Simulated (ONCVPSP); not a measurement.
# Pseudopotential generation for Zr

- system: zirconium (Zr, Z = 40), core [Ar] 3d10, reference valence 4s2 4p6 4d2 5s2, valence charge 12.
- method: ONCV potential, PBEsol, scalar-relativistic, made with ONCVPSP 4.0.1

Input:
```
# ATOM AND REFERENCE CONFIGURATION
# atsym  z   nc   nv     iexc    psfile
  Zr 40.00    6    4  -116133      upf
#
#   n    l    f
    1    0    2.00
    2    0    2.00
    2    1    6.00
    3    0    2.00
    3    1    6.00
    3    2   10.00
    4    0    2.00
    4    1    6.00
    4    2    2.00
    5    0    2.00
#
# PSEUDOPOTENTIAL AND OPTIMIZATION
# lmax
    2
#
#   l,   rc,      ep,       ncon, nbas, qcut
    0    2.05    0.00    4    7    6.40
    1    1.90    0.00    4    9    8.20
    2    2.35    0.00    3    7    5.40
#
# LOCAL POTENTIAL
# lloc, lpopt,  rc(5),   dvloc0
    4    5    1.25   -1.00
#
# VANDERBILT-KLEINMAN-BYLANDER PROJECTORs
# l, nproj, debl
    0    2    0.60
    1    3    3.40
    2    2    0.70
#
# MODEL CORE CHARGE
# icmod, fcfact, rcfact
    3    5.25    1.55
#
# LOG DERIVATIVE ANALYSIS
# epsh1, epsh2, depsh
   -4.00    5.00    0.02
#
# OUTPUT GRID
# rlmax, drl
    6.00    0.01
#
# TEST CONFIGURATIONS
# ncnf
    4
# nvcnf
#   n    l    f
    4
    4    0    2.00
    4    1    6.00
    4    2    2.00
    5    0    1.00
#
    4
    4    0    2.00
    4    1    6.00
    4    2    2.00
    5    0    0.00
#
    4
    4    0    2.00
    4    1    6.00
    4    2    1.00
    5    0    0.00
#
    4
    4    0    2.00
    4    1    6.00
    4    2    0.00
    5    0    0.00
#
```

Command:
```bash
oncvpsp.x < Zr.dat > Zr.out
```

Output (extracts):
```
ONCVPSP  (Optimized Norm-Conservinng Vanderbilt PSeudopotential)
scalar-relativistic version 4.0.1

#   n    l    f        energy (Ha)
    1    0    2.00    -6.5462977E+02
    2    0    2.00    -9.0710411E+01
    2    1    6.00    -8.0908947E+01
    3    0    2.00    -1.4855606E+01
    3    1    6.00    -1.1663394E+01
    3    2   10.00    -6.4200138E+00
    4    0    2.00    -2.0012164E+00
    4    1    6.00    -1.1917520E+00
    4    2    2.00    -1.3272904E-01
    5    0    2.00    -1.6408090E-01

Reference configufation results
  iterations    22
  all-electron total energy (Ha)   -3.59648296D+03

Begin loop to  construct optimized pseudo wave functions
and semi-local pseudopoentials for all angular momenta

Calculating optimized projector #   1

 for l=   0

    Fraction of norm inside rc  0.960888
    Optimizing pswf for qcut=   6.41 a_B^-1,  ecut=  20.53 Ha
    Residual kinetic energy error=  4.35D-07 Ha

    Energy error per electron        Cutoff
         Ha          eV             Ha
         0.01000     0.27211        8.81
         0.00100     0.02721       12.81
         0.00010     0.00272       15.67
         0.00001     0.00027       17.86

Calculating optimized projector #   2

 for l=   0

    Fraction of norm inside rc  0.070845
    Optimizing pswf for qcut=   6.41 a_B^-1,  ecut=  20.53 Ha
    Residual kinetic energy error=  9.96D-07 Ha

    Energy error per electron        Cutoff
         Ha          eV             Ha
         0.01000     0.27211        3.94
         0.00100     0.02721       11.84
         0.00010     0.00272       15.50
         0.00001     0.00027       18.26

   Wellstate for l =  1  n =  6
     eigenvalue =   2.2082
     asymptotic potential =   2.7082
     half-point radius =  3.2853

   Wellstate for l =  1  n =  7
     eigenvalue =   5.6082
     asymptotic potential =   6.1082
     half-point radius =  3.0256

Calculating optimized projector #   1

 for l=   1

    Fraction of norm inside rc  0.860619
    Optimizing pswf for qcut=   8.20 a_B^-1,  ecut=  33.64 Ha
    Residual kinetic energy error=  1.54D-08 Ha

    Energy error per electron        Cutoff
         Ha          eV             Ha
         0.01000     0.27211        7.31
         0.00100     0.02721       16.34
         0.00010     0.00272       22.01
         0.00001     0.00027       26.03

Calculating optimized projector #   2

 for l=   1

    Fraction of norm inside rc  0.151943
    Optimizing pswf for qcut=   8.20 a_B^-1,  ecut=  33.64 Ha
    Residual kinetic energy error=  2.31D-07 Ha

    Energy error per electron        Cutoff
         Ha          eV             Ha
         0.01000     0.27211        8.14
         0.00100     0.02721       19.96
         0.00010     0.00272       25.29
         0.00001     0.00027       28.90

Calculating optimized projector #   3

 for l=   1

    Fraction of norm inside rc  0.135332
    Optimizing pswf for qcut=   8.20 a_B^-1,  ecut=  33.64 Ha
    Residual kinetic energy error=  2.05D-05 Ha

    Energy error per electron        Cutoff
         Ha          eV             Ha
         0.01000     0.27211       16.24
         0.00100     0.02721       25.38
         0.00010     0.00272       30.89
         0.00001     0.00027       36.79

   Wellstate for l =  2  n =  5
     eigenvalue =   0.5673
     asymptotic potential =   1.0673
     half-point radius =  4.4887

Calculating optimized projector #   1

 for l=   2

    Fraction of norm inside rc  0.612894
    Optimizing pswf for qcut=   5.41 a_B^-1,  ecut=  14.62 Ha
    Residual kinetic energy error=  1.07D-05 Ha

    Energy error per electron        Cutoff
         Ha          eV             Ha
         0.01000     0.27211        8.51
         0.00100     0.02721       10.93
         0.00010     0.00272       12.95
         0.00001     0.00027       14.93

Calculating optimized projector #   2

 for l=   2

    Fraction of norm inside rc  0.209128
    Optimizing pswf for qcut=   5.41 a_B^-1,  ecut=  14.62 Ha
    Residual kinetic energy error=  3.06D-05 Ha

    Energy error per electron        Cutoff
         Ha          eV             Ha
         0.01000     0.27211        9.06
         0.00100     0.02721       11.62
         0.00010     0.00272       13.68
         0.00001     0.00027       18.62

Construct Vanderbilt / Kleinmman-Bylander projectors

B matrix Hermiticity error, ll=   0
   1   2    1.3599E-04

  Orthonormal projector coefficients  9.4769E+00  1.4606E+00

B matrix Hermiticity error, ll=   1
   1   2   -3.4230E-04
   1   3    5.1966E-04
   2   3    2.8041E-04

  Orthonormal projector coefficients  9.8172E+00  2.5574E+00  2.7749E-01

B matrix Hermiticity error, ll=   2
   1   2    4.7853E-05

  Orthonormal projector coefficients  3.7291E+00 -9.0000E-01

Model core correction analysis
  based on d2Exc/dn_idn_j

d2excae - all-electron derivatives

   -3.343203D-02   -2.963614D-02   -1.377299D-02   -2.093373D-03
   -2.963641D-02   -2.822001D-02   -1.608165D-02   -2.872227D-03
   -1.377318D-02   -1.608165D-02   -1.895245D-02   -1.308965D-02
   -2.093350D-03   -2.872020D-03   -1.308574D-02   -2.550470D-02

d2excps - pseudofunction derivatives with no core correction

   -4.218291D-02   -3.341279D-02   -1.398127D-02   -3.005181D-03
   -3.341344D-02   -3.138863D-02   -1.685394D-02   -3.239495D-03
   -1.398142D-02   -1.685391D-02   -1.968667D-02   -1.310081D-02
   -3.005710D-03   -3.239326D-03   -1.309690D-02   -2.558396D-02

rms 2nd derivative error    2.726100E-03

rmatch, rhocmatch    0.8344    7.7973

Teter function model core charge with specified parameters

d2excps - pseudofunction derivatives with core correction

   -2.639334D-02   -2.430262D-02   -1.204393D-02   -1.764246D-03
   -2.430249D-02   -2.493986D-02   -1.537947D-02   -2.589898D-03
   -1.204380D-02   -1.537932D-02   -1.937930D-02   -1.297705D-02
   -1.764161D-03   -2.589672D-03   -1.297314D-02   -2.548013D-02

rms 2nd derivative error    2.792296E-03

Pseudoatom total energy  -47.512562

Diagnostic tests using Vanderbilt-Kleinman-Bylander pseudopotentials
  1 or more projectors used as specified by nproj input data

   l    rcore       rmatch      e in        delta e   norm test  slope test

   0   2.0589950   2.1215106  -2.0012164   0.0000010   1.0001187   1.0001097
   0   2.0589950   2.1215106  -0.1640809   0.0000016   1.0000229   1.0000186

   1   1.9049411   1.9627792  -1.1917520  -0.0000011   1.0001022   1.0001104
   1   1.9049411   1.9627792   2.2082480   0.0000524   1.0002160   1.0002160
   1   1.9049411   1.9627792   5.6082480   0.0000240   1.0004463   1.0004463

   2   2.3627015   2.4344382  -0.1327290  -0.0000139   1.0000260   0.9999401
   2   2.3627015   2.4344382   0.5672710   0.0000029   1.0001260   1.0001260

 Testing for bound ghosts
   n   l    E NL Schr. Eq   E Basis Diag.   E Cutoff

   1   0       -2.001215       -2.001212     44.96
   2   0       -0.164079       -0.134324     44.96

   2   1       -1.191753       -1.191740    138.06

   3   2       -0.132743       -0.130752     46.20

 Testing for highly-localized positive-energy ghosts
       l    <radius>/rc     E Basis Diag.   E Cutoff

       0        0.725792        3.885281     44.96  WARNING - GHOST(+)

Test configuration 0

   n   l     f        eae           eps        diff
   1   0  2.0000 -654.62977303
   2   0  2.0000  -90.71041093
   2   1  6.0000  -80.90894727
   3   0  2.0000  -14.85560601
   3   1  6.0000  -11.66339364
   3   2 10.0000   -6.42001378
   4   0  2.0000   -2.00121644   -2.00121541    1.03D-06
   4   1  6.0000   -1.19175203   -1.19175313   -1.10D-06
   4   2  2.0000   -0.13272904   -0.13274295   -1.39D-05
   5   0  2.0000   -0.16408090   -0.16407935    1.56D-06

    Total energies and differences
      AE_ref= -3.59648296D+03  AE_tst= -3.59648296D+03  dif=  0.00D+00
      PS_ref= -4.75125623D+01  PS_tst= -4.75125623D+01  dif= -4.97D-14
      PSP excitation error=  4.97D-14

Test configuration 1

   n   l     f        eae           eps        diff
   1   0  2.0000 -654.87814714
   2   0  2.0000  -90.95640802
   2   1  6.0000  -81.15511000
   3   0  2.0000  -15.10182121
   3   1  6.0000  -11.90958401
   3   2 10.0000   -6.66603153
   4   0  2.0000   -2.24714957   -2.24826900   -1.12D-03
   4   1  6.0000   -1.43780692   -1.43825948   -4.53D-04
   4   2  2.0000   -0.36767050   -0.36771430   -4.38D-05
   5   0  1.0000   -0.36662866   -0.36669166   -6.30D-05

    Total energies and differences
      AE_ref= -3.59648296D+03  AE_tst= -3.59621943D+03  dif=  2.64D-01
      PS_ref= -4.75125623D+01  PS_tst= -4.72489689D+01  dif=  2.64D-01
      PSP excitation error= -6.01D-05

Test configuration 2

   n   l     f        eae           eps        diff
   1   0  2.0000 -655.16951449
   2   0  2.0000  -91.24457876
   2   1  6.0000  -81.44349700
   3   0  2.0000  -15.38993070
   3   1  6.0000  -12.19764923
   3   2 10.0000   -6.95388116
   4   0  2.0000   -2.53305552   -2.53589974   -2.84D-03
   4   1  6.0000   -1.72273532   -1.72391029   -1.17D-03
   4   2  2.0000   -0.63451091   -0.63464772   -1.37D-04

    Total energies and differences
      AE_ref= -3.59648296D+03  AE_tst= -3.59574500D+03  dif=  7.38D-01
      PS_ref= -4.75125623D+01  PS_tst= -4.67743233D+01  dif=  7.38D-01
      PSP excitation error= -2.78D-04

Test configuration 3

   n   l     f        eae           eps        diff
   1   0  2.0000 -655.65252296
   2   0  2.0000  -91.73531040
   2   1  6.0000  -81.93367336
   3   0  2.0000  -15.87492456
   3   1  6.0000  -12.68258816
   3   2 10.0000   -7.43959496
   4   0  2.0000   -2.99510373   -2.99482145    2.82D-04
   4   1  6.0000   -2.17337177   -2.17235737    1.01D-03
   4   2  1.0000   -1.03469041   -1.03308582    1.60D-03

    Total energies and differences
      AE_ref= -3.59648296D+03  AE_tst= -3.59491501D+03  dif=  1.57D+00
      PS_ref= -4.75125623D+01  PS_tst= -4.59448929D+01  dif=  1.57D+00
      PSP excitation error=  2.81D-04

Test configuration 4

psatom: WARNING lschvkbb convergence error n,l,iter=   3   2   4
ea(ii),et,emin,emax -1.459201E-01 -1.605121E-01 -1.605121E-01 -1.605121E-01
run_config: WARNING for fully non-local PS atom, stg. 1
 WARNING no output for configuration 5
```

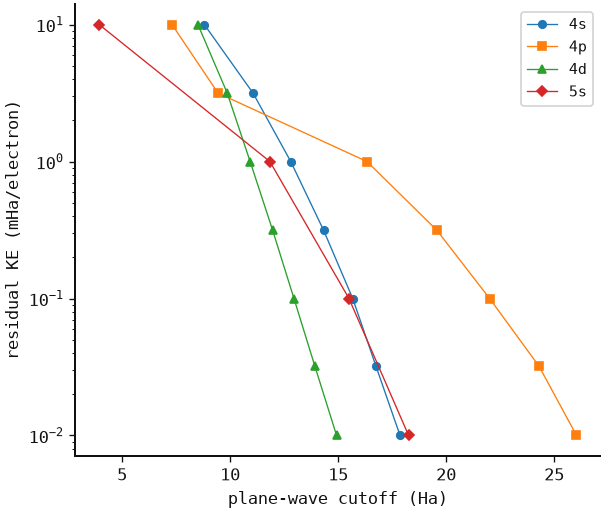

*Residual kinetic energy of the pseudo-waves (the first of each channel, and further valence shells) beyond the plane-wave cutoff, as the generator prints it.*

- Cutoffs for the occupied states: 16 Ha for 1 mHa and 22 Ha for 0.1 mHa per electron. The first is set by 4p.
- Cutoffs for 1 mHa per electron: 4p: 16 Ha; 4s: 13 Ha; 5s: 12 Ha; 4d: 11 Ha.
- Hardest wave at 1 mHa per electron: 4p, with rc = 1.90 bohr and qcut = 8.2 1/bohr. The optimisation minimises, but can't always remove, the kinetic energy above qcut²/2 = 33.6 Ha, and a larger rc would as a rule soften the wave at some cost in transferability.

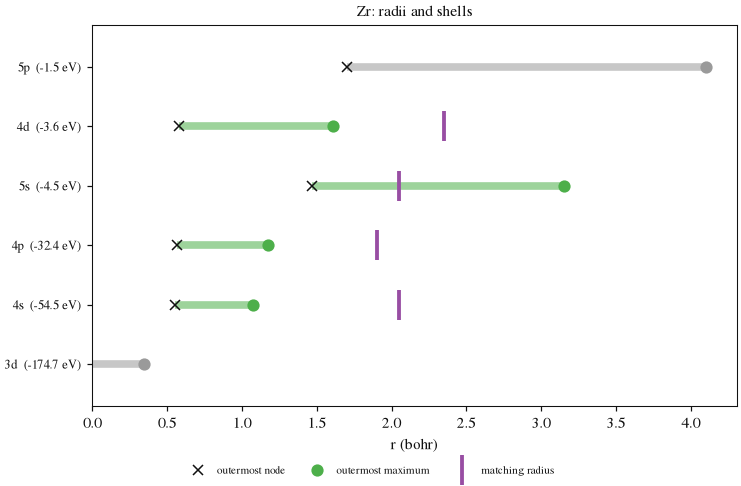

*Outer shells of the all-electron reference atom: each bar runs from the outermost node (or the nucleus) to the outermost maximum of u(r); the tick is the radius chosen for the pseudo-wave. Shells without a tick have no pseudo-wave of their own. Levels, nodes and maxima are from ld1.x, scalar-relativistic.*

- Radii against the shells: 4s: 2.05 bohr, outside the maximum; 4p: 1.90 bohr, outside the maximum; 5s: 2.05 bohr, between node and maximum; 4d: 2.35 bohr, outside the maximum.

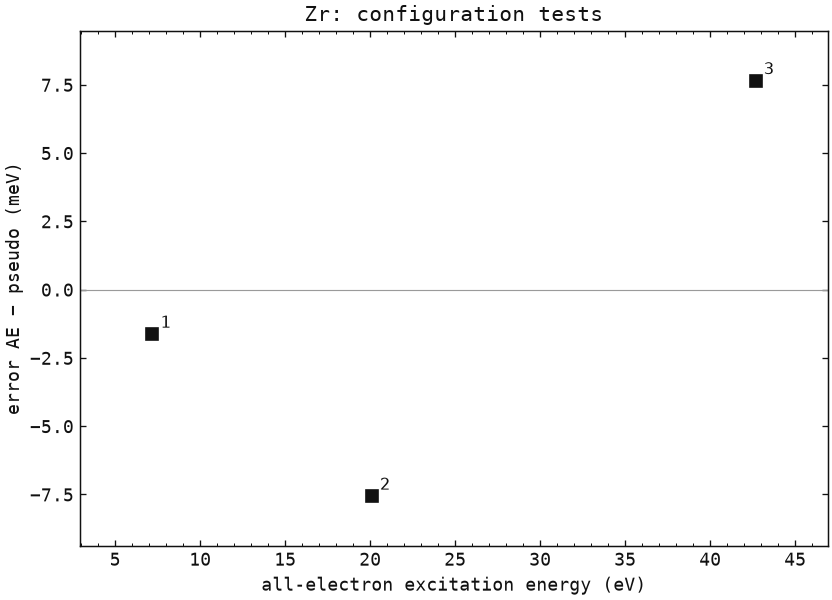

*Errors, all-electron minus pseudo, of the energies of valence configurations relative to the unpolarised reference 4s2 4p6 4d2 5s2. Points: 1 = 4s2 4p6 4d2 5s1; 2 = 4s2 4p6 4d2 5s0; 3 = 4s2 4p6 4d1 5s0. Not all tests gave a result: 1 of 4 tests not solved.*

- Worst configuration: 4s2 4p6 4d1 5s0 (charge +3): the error is +7.6 meV on an all-electron energy of +42.67 eV relative to the reference, or 0.018 %.
- Configurations within 10 meV and within 50 meV: 3 and 3 of 3.
- Errors in meV: 4s2 4p6 4d2 5s1: -1.6; 4s2 4p6 4d2 5s0: -7.6; 4s2 4p6 4d1 5s0: +7.6.

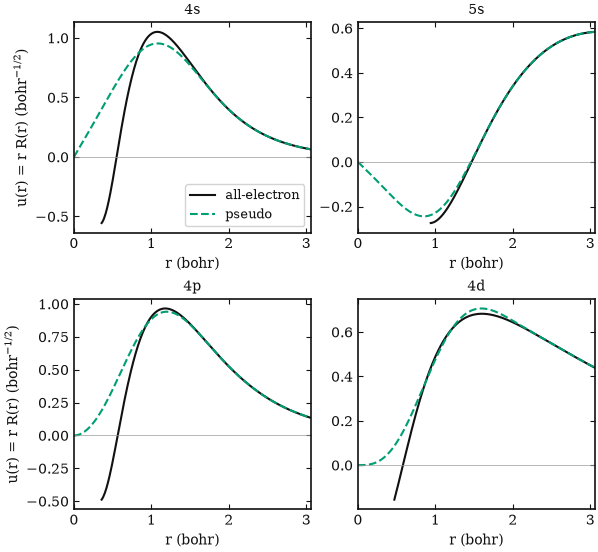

*All-electron valence functions (solid) with their pseudo partners (dashed). The innermost oscillations of some all-electron curves aren't drawn. Reference configuration 4s2 4p6 4d2 5s2.*

- Matching radii: 4s at 2.05 bohr; 5s at 2.05 bohr; 4p at 1.90 bohr; 4d at 2.35 bohr. The curves merge smoothly, so the plot gives these only roughly.
- Nodes of the pseudo-waves: 4s has no node; 5s has a node at about 1.5 bohr; 4p has no node; 4d has no node. A node in 5s is expected, since a lower shell of the same l is also in the valence and the two must stay orthogonal.

Results in brief:

- outcome: generated
- cutoffs needed: 16 Ha and 22 Ha (the cutoffs at which the residual kinetic energy of the hardest occupied pseudo-wave falls to 1 and 0.1 mHa per electron)
- ghost test: no bound ghost flagged; GHOST(+) flagged for s at 105.7 eV
- configuration tests: 1 of 4 tests not solved
- rms error of d²Exc/dni dnj: 2.73 mHa without and 2.79 mHa with the model core
- largest excitation error among the tests solved: +7.6 meV (all-electron minus pseudo) for 4s2 4p6 4d1 5s0
- range over which the phases arctan(r R′/R) at the test radius agree within 0.05 rad (a looser test near the poles than one of phase shifts): s: up to about 3.6 Ha; p: over the whole range computed; d: over the whole range computed; f: not judged, local potential alone
- hardware: 1 CPU thread, shared host
- wall time: 6.2 s

Notes:

The scattering phases part by more than π/2 and stay apart in s from about 4.1 Ha: a level there is either far displaced or one that only the pseudo-atom has. Warnings of the program, in the generation or the tests: psatom: WARNING lschvkbb convergence error n,l,iter= 3 2 4.
